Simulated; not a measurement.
## Run report: DyBrO, single-point calculation

DyBrO (P4/nmm, 6 atoms in the cell), computed with DFT PBE+D3(BJ), scalar-relativistic, plane waves, PAW, no spin polarisation.

Figures and captions count atoms from 1; the log counts them from 0 in places.

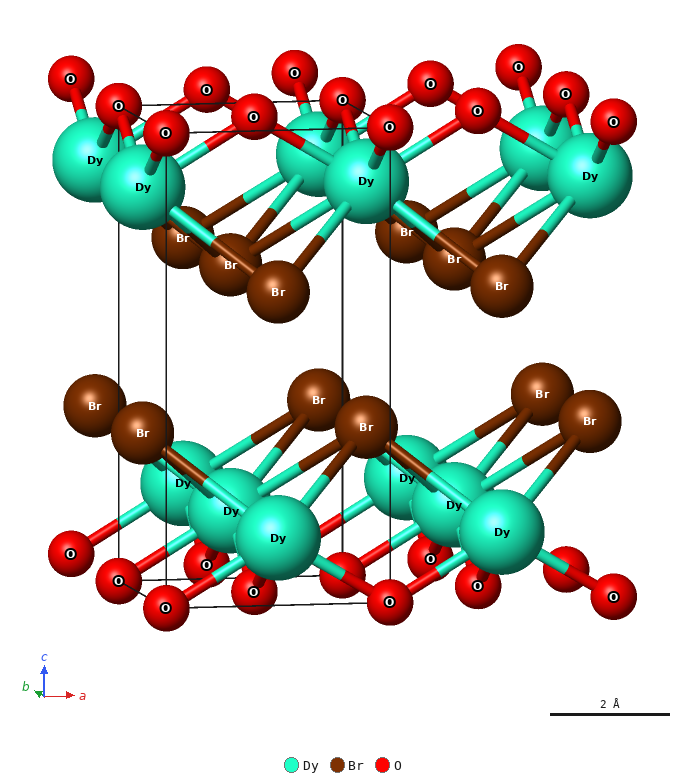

Figure 1. The input geometry (ball-and-stick view of the cell of the calculation, repeated 2 × 2 × 1, seen slightly off an axis).

Summary

- outcome: converged
- space group (tolerance 0.01 Å): P4/nmm (129)
- electrons treated: 66
- free energy: −27916.3356 eV
- Fermi energy: 8.887 eV
- gap on the k-point mesh: none (metallic)
- pressure: −1.72 GPa
- largest force (length of the vector): 0.264 eV/Å
- hardware: 4 threads of Arm Neoverse V1, 24 GiB of memory available, shared host
- wall time: 8.1 s (CPU time 31 s)
- peak memory: 0.55 GiB

Remarks

The f shell of Dy is treated without spin polarisation, U or a localised state, so a metallic result may be an artefact of the set-up.

Input file
```yaml
crystal:
  lattice:
    - [3.8479776244, 0.0, 0.0]
    - [0.0, 3.8479776244, 0.0]
    - [0.0, 0.0, 8.05258855]
  atoms:
    - { symbol: Dy, position: [0.5, 0.0, 0.1421477565] }
    - { symbol: Dy, position: [0.0, 0.5, 0.8578522435] }
    - { symbol: Br, position: [0.5, 0.0, 0.6596415101] }
    - { symbol: Br, position: [0.0, 0.5, 0.3403584899] }
    - { symbol: O, position: [0.5, 0.5, 0.0] }
    - { symbol: O, position: [0.0, 0.0, 0.0] }
basis:
  ecutwfc: 420
  ecutrho_ratio: 4
kpoints:
  mp_grid: { grid: [8, 8, 4] }
hamiltonian:
  xc: pbe
  dispersion: d3bj
scf:
  occupations: { method: gaussian, width: 0.05 }
output:
  forces: true
  stress: true
  eigenvalues: true
```

Run as:
```bash
dft run input.yaml --threads 4 --pin off --max-ram 10240MiB --backend cpu --events-out ev --progress --plain --runs-dir out
```

The program's output
```
band count auto-derived: 43 (N_el = 66.0; filled up to band 33; 40 by the electrons, moments and atoms)
Engine: dft, aarch64-unknown-linux-gnu
Pseudopotentials: kind: paw
Pseudopotential: Dy, paw, valence charge 20, recommended cutoff 420 eV (normal), Dy.paw
Pseudopotential: Br, paw, valence charge 7, recommended cutoff 420 eV (normal), Br.paw
Pseudopotential: O, paw, valence charge 6, recommended cutoff 420 eV (normal), O.paw
Functional definition: PBE
  parameter kappa = 0.804
  parameter beta = 0.06672455060314922
  exchange = pbe_x(kappa = kappa, mu = beta*pi^2/3)
  correlation = pbe_c(beta = beta)
Crystal: 6 atoms, lattice volume = 119.234 Å³
Basis set: ecut = 420 eV, 2363 PW (Γ), exchange–correlation on 54×54×108 points (8 copies of the dense FFT grid, shifted against one another)
Bands: 43, of which v1, the nominal top of the filled ones, is band 33 counted from 1 (32 counted from 0)
Symmetry: 16 space group operations
Space group: P4/nmm (ITA 129), of the structure as read, at distance tolerance 4.9e-5 Å
k-points: 45 of 256
Non-local potential: Dy, projectors of the file, l = 0: 3, l = 1: 2, l = 2: 2, l = 3: 3
Non-local potential: Br, projectors of the file, l = 0: 2, l = 1: 2, l = 2: 2
Non-local potential: O, projectors of the file, l = 0: 2, l = 1: 2, l = 2: 1
PAW form: soft (Blöchl's): semilocal exchange-correlation on the pseudo side does not see the compensation charge
PAW one-centre angular grid: Dy, 590 points (default); XC on 64 Gauss nodes
PAW one-centre angular grid: Br, 110 points (default); XC on 64 Gauss nodes
PAW one-centre angular grid: O, 110 points (default); XC on 64 Gauss nodes
Initial density: superposition of atomic densities (neutral atoms: chi_scale 0, normalization atom), corrected by the library's trained network
Initial wavefunctions: pseudopotential atomic-orbital guess
Functional: x = pbe(κ = 0.804, μ = 0.2195149727645171), c = pbe(β = 0.06672455060314922)
SCF iter   1: F=—  HF=-27916.295549 eV  |F-HF|=—  |Δ(HF+E_count)|=         —  Δρ=1.71e-2  dr2=2.29e-1  ethr=1.77e-3  ⟨swp⟩=6.7  Hψ=8266  notcnv=0  defer=5
preconditioner: auto → LDOS  [metal: Δε(μ)=0.002 eV  Ē_g=9.911 eV  σ=0.050 eV  W_gap=0.02  n_scr=38 (ndim 8)  ℏωp=26.8 eV  f_vac=0.031  D(μ)=52.69/eV (n_scr^D=1462)  β→1.0]
SCF iter   2: F=—  HF=-27917.259923 eV  |F-HF|=—  |Δ(HF+E_count)|=   9.64e-1  Δρ=1.14e-1  dr2=4.18e0  ethr=3.48e-4  ⟨swp⟩=2.9  Hψ=4040  notcnv=0  defer=45  recentre
SCF iter   3: F=—  HF=-27916.362680 eV  |F-HF|=—  |Δ(HF+E_count)|=   8.97e-1  Δρ=4.05e-2  dr2=5.96e-1  ethr=3.48e-4  ⟨swp⟩=3.0  Hψ=3896  notcnv=0  defer=45
SCF iter   4: F=—  HF=-27916.300908 eV  |F-HF|=—  |Δ(HF+E_count)|=   6.18e-2  Δρ=1.34e-2  dr2=1.51e-1  ethr=3.48e-4  ⟨swp⟩=2.0  Hψ=2366  notcnv=0  defer=28
SCF iter   5: F=—  HF=-27916.304181 eV  |F-HF|=—  |Δ(HF+E_count)|=   3.27e-3  Δρ=1.33e-2  dr2=1.32e-1  ethr=2.29e-4  ⟨swp⟩=1.0  Hψ=1904  notcnv=0  defer=35
SCF iter   6: F=—  HF=-27916.315304 eV  |F-HF|=—  |Δ(HF+E_count)|=   1.11e-2  Δρ=2.32e-2  dr2=2.50e-1  ethr=2.00e-4  ⟨swp⟩=1.6  Hψ=1926  notcnv=0  defer=34  recentre
SCF iter   7: F=—  HF=-27916.325049 eV  |F-HF|=—  |Δ(HF+E_count)|=   9.75e-3  Δρ=1.86e-2  dr2=1.48e-1  ethr=2.00e-4  ⟨swp⟩=1.8  Hψ=1944  notcnv=0  defer=34
SCF iter   8: F=—  HF=-27916.332905 eV  |F-HF|=—  |Δ(HF+E_count)|=   7.86e-3  Δρ=1.64e-2  dr2=1.06e-1  ethr=2.00e-4  ⟨swp⟩=1.0  Hψ=1886  notcnv=0  defer=34
SCF iter   9: F=—  HF=-27916.331828 eV  |F-HF|=—  |Δ(HF+E_count)|=   1.08e-3  Δρ=1.13e-2  dr2=6.81e-2  ethr=1.61e-4  ⟨swp⟩=1.0  Hψ=1886  notcnv=0  defer=34
SCF iter  10: F=—  HF=-27916.337523 eV  |F-HF|=—  |Δ(HF+E_count)|=   5.69e-3  Δρ=3.68e-3  dr2=7.84e-3  ethr=1.03e-4  ⟨swp⟩=2.1  Hψ=2037  notcnv=0  defer=34
SCF iter  11: F=—  HF=-27916.332897 eV  |F-HF|=—  |Δ(HF+E_count)|=   4.63e-3  Δρ=1.06e-2  dr2=3.84e-2  ethr=1.19e-5  ⟨swp⟩=3.0  Hψ=3670  notcnv=0  defer=43  recentre
SCF iter  12: F=—  HF=-27916.332764 eV  |F-HF|=—  |Δ(HF+E_count)|=   1.33e-4  Δρ=6.52e-3  dr2=1.44e-2  ethr=1.19e-5  ⟨swp⟩=1.8  Hψ=2033  notcnv=0  defer=45
SCF iter  13: F=—  HF=-27916.335685 eV  |F-HF|=—  |Δ(HF+E_count)|=   2.92e-3  Δρ=8.46e-4  dr2=7.30e-4  ethr=1.19e-5  ⟨swp⟩=1.0  Hψ=1890  notcnv=0  defer=45
SCF iter  14: F=—  HF=-27916.335820 eV  |F-HF|=—  |Δ(HF+E_count)|=   1.35e-4  Δρ=1.08e-3  dr2=1.00e-3  ethr=1.11e-6  ⟨swp⟩=1.0  Hψ=1890  notcnv=0  defer=45
SCF iter  15: F=—  HF=-27916.335717 eV  |F-HF|=—  |Δ(HF+E_count)|=   1.02e-4  Δρ=5.70e-4  dr2=2.23e-4  ethr=1.11e-6  ⟨swp⟩=1.0  Hψ=1890  notcnv=0  defer=45
SCF iter  16: F=—  HF=-27916.335674 eV  |F-HF|=—  |Δ(HF+E_count)|=   4.33e-5  Δρ=2.78e-4  dr2=6.21e-5  ethr=3.38e-7  ⟨swp⟩=1.0  Hψ=1892  notcnv=0  defer=45
SCF iter  17: F=—  HF=-27916.335671 eV  |F-HF|=—  |Δ(HF+E_count)|=   3.24e-6  Δρ=5.24e-4  dr2=8.24e-5  ethr=9.41e-8  ⟨swp⟩=2.2  Hψ=2648  notcnv=0  defer=45
SCF iter  18: F=—  HF=-27916.335680 eV  |F-HF|=—  |Δ(HF+E_count)|=   9.46e-6  Δρ=5.74e-4  dr2=1.56e-4  ethr=9.41e-8  ⟨swp⟩=2.0  Hψ=2346  notcnv=0  defer=45
SCF iter  19: F=—  HF=-27916.335656 eV  |F-HF|=—  |Δ(HF+E_count)|=   2.41e-5  Δρ=2.93e-4  dr2=4.61e-5  ethr=9.41e-8  ⟨swp⟩=1.0  Hψ=1890  notcnv=0  defer=45
SCF iter  20: F=—  HF=-27916.335648 eV  |F-HF|=—  |Δ(HF+E_count)|=   8.22e-6  Δρ=8.01e-5  dr2=3.83e-6  ethr=6.98e-8  ⟨swp⟩=1.0  Hψ=1890  notcnv=0  defer=45
SCF iter  21: F=—  HF=-27916.335647 eV  |F-HF|=—  |Δ(HF+E_count)|=   6.18e-7  Δρ=1.72e-5  dr2=2.40e-7  ethr=5.81e-9  ⟨swp⟩=1.1  Hψ=1896  notcnv=0  defer=45
SCF iter  22: F=-27916.335647 eV  HF=-27916.335647 eV  |F-HF|=1.15e-7  |Δ(HF+E_count)|=   3.35e-8  Δρ=1.10e-5  dr2=6.57e-8  ethr=1.52e-10  ⟨swp⟩=10.8  Hψ=9485  notcnv=0
SCF 1 converged in 22 iterations: F = -27916.335647 eV  dr2 = 6.57e-8
  greatest PAW one-centre occupation: 0.995 electrons in one spin orbital (limit 2), on the Dy atom at site 1 (counted from 0), in its partial waves of l = 0
```

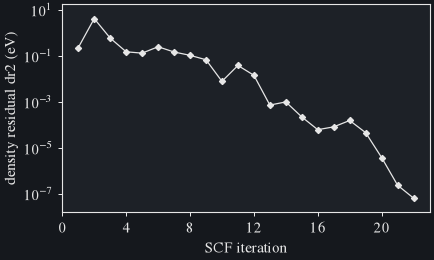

Figure 2. Convergence of the self-consistent field: density residual dr2 against the SCF iteration. The residual falls unevenly and jumps up by a factor of two or more 2 times on the way down.

```
SCF converged after 22 iterations
Free energy (F): -27916.335647 eV
Harris-Foulkes:  -27916.335647 eV  (|F-HF|=1.15e-7)
Internal energy: -27916.271459 eV  (E = F + TS)
E sigma→0 (E₀):  -27916.303553 eV
Entropy (-TS):   -0.064188 eV (-10.698 meV/atom)
Fermi energy:    8.886649 eV
--- Per-component energies (eV) ---
  E_band       = -37.652832
  E_kinetic    = 1361.827375
  E_local      = -11258.442031  (includes V_loc(G=0)·N_el)
  E_nonlocal   = 1784.828889
  E_hartree    = 4826.512190
  E_xc         = -1048.095172
  E_vxc        = -823.386514  (∫ρ·V_xc dr)
  E_paw        = -18622.363931  (= ΣΔE_a)
  E_vpaw       = -755.521776  (= ΣTr[D̂ρ^β])
  E_aug_tail   = 0.004826  (compensation charges beyond the density's cutoff)
  E_ewald      = -4958.866629
  E_disp       = -1.676976  (pairwise vdW)
  E_smearing   = -0.064188  (= −TS)
  E_closure    = 0.000000  (closes the sum)
  Σ components = -27916.335647   (vs F -27916.335647, Δ=0.00e0)
--- Forces (eV/Å), atoms counted from 1 ---
  atom   1  Dy    -0.00000000     0.00000000    -0.26378375
  atom   2  Dy     0.00000000     0.00000000     0.26378375
  atom   3  Br     0.00000000     0.00000000     0.05501322
  atom   4  Br    -0.00000000     0.00000000    -0.05501322
  atom   5  O      0.00000000     0.00000000    -0.00000000
  atom   6  O     -0.00000000     0.00000000    -0.00000000
  max |Σ_I F_I| component: 1.39e-16 eV/Å
--- Stress (GPa, compression-positive) ---
       -1.863149       0.000000       0.000000
        0.000000      -1.863149       0.000000
        0.000000       0.000000      -1.445901
  P = ⅓ Tr σ = -1.7241 GPa (-17.241 kbar)
--- Band table (eV; the first three rows and the last of 45) ---
  k-point 0: bands = ["-35.5942", "-35.5365", "-12.7631", "-11.8238", "-11.8238", "-11.6171", "-11.5631", "-11.5631", "-8.4606", "-7.9705", "-5.5599", "-5.2901", "4.1294", "4.7570", "4.7570", "5.0512", "5.6334", "6.3434", "6.3434", "6.8604", "6.8604", "7.6752", "7.6752", "7.7572", "8.7008", "8.7010", "8.7199", "8.7442", "8.7442", "8.7489", "8.7489", "8.7688", "8.7688", "8.8038", "8.9370", "9.0220", "9.0667", "9.0667", "12.6435", "12.8367", "13.4668", "13.9991", "15.0564"]
  k-point 1: bands = ["-35.5942", "-35.5365", "-12.7626", "-11.8238", "-11.8238", "-11.6187", "-11.5632", "-11.5632", "-8.4606", "-7.9636", "-5.6138", "-5.2398", "3.9829", "4.7589", "4.7589", "5.0509", "6.0056", "6.2753", "6.2753", "7.0168", "7.0168", "7.4597", "7.5746", "7.5746", "8.6996", "8.7009", "8.7214", "8.7380", "8.7380", "8.7527", "8.7527", "8.7784", "8.7784", "8.8037", "8.9409", "9.0019", "9.0669", "9.0669", "12.8018", "13.1344", "13.5761", "14.0037", "15.0294"]
  k-point 2: bands = ["-35.5942", "-35.5365", "-12.7620", "-11.8237", "-11.8237", "-11.6203", "-11.5632", "-11.5632", "-8.4606", "-7.9566", "-5.6563", "-5.2008", "3.8663", "4.7610", "4.7610", "5.0507", "6.2237", "6.2237", "6.6706", "6.8417", "7.2658", "7.2658", "7.3651", "7.3651", "8.6983", "8.7010", "8.7227", "8.7356", "8.7356", "8.7532", "8.7532", "8.7872", "8.7872", "8.8036", "8.9452", "8.9855", "9.0671", "9.0671", "13.1684", "13.2397", "13.7201", "14.0083", "14.9041"]
  k-point 44: bands = ["-35.5439", "-35.5439", "-12.9815", "-12.9815", "-11.7850", "-11.7850", "-11.7407", "-11.7407", "-7.1432", "-7.1432", "-5.1635", "-5.1635", "4.1438", "4.1438", "5.2118", "5.2118", "6.0506", "6.0506", "6.3180", "6.3180", "6.4144", "6.4144", "6.9002", "6.9002", "8.6420", "8.6420", "8.7224", "8.7224", "8.7762", "8.7762", "8.8370", "8.8370", "8.9726", "8.9726", "9.0015", "9.0015", "9.1064", "9.1064", "13.6232", "13.6232", "14.6416", "14.6416", "14.9249"]
```

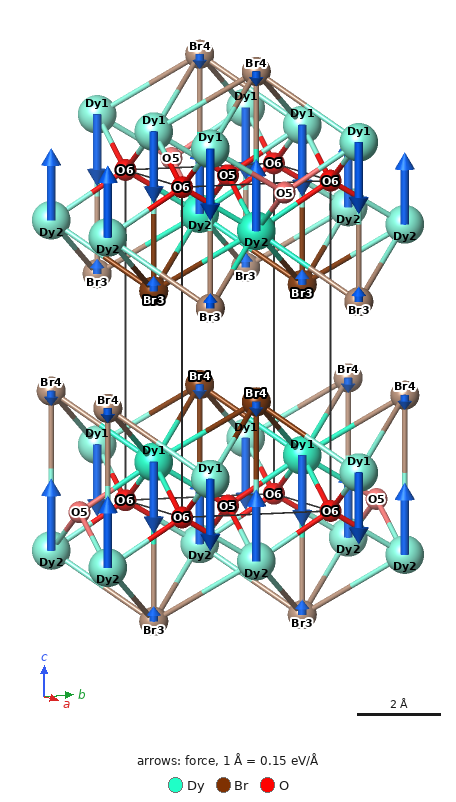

Figure 3. Forces on the atoms as blue arrows (ball-and-stick view of the cell of the calculation, seen slightly off an axis; neighbours outside the cell are drawn fainter; atoms are numbered from 1 in the order of the input). The largest act on Dy1, Dy2 (0.26 eV/Å). The geometry is not a stationary point of this energy.

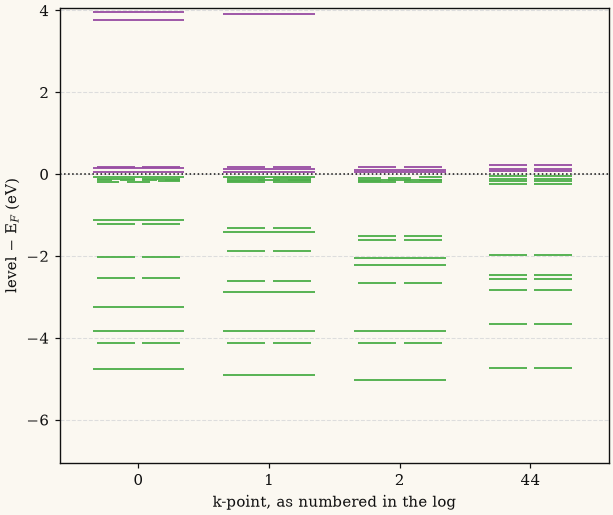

Figure 4. Kohn–Sham levels near the Fermi level (dotted) at the few k-points that the log prints; levels within 0.02 eV of each other stand side by side. The system is metallic on the full mesh.
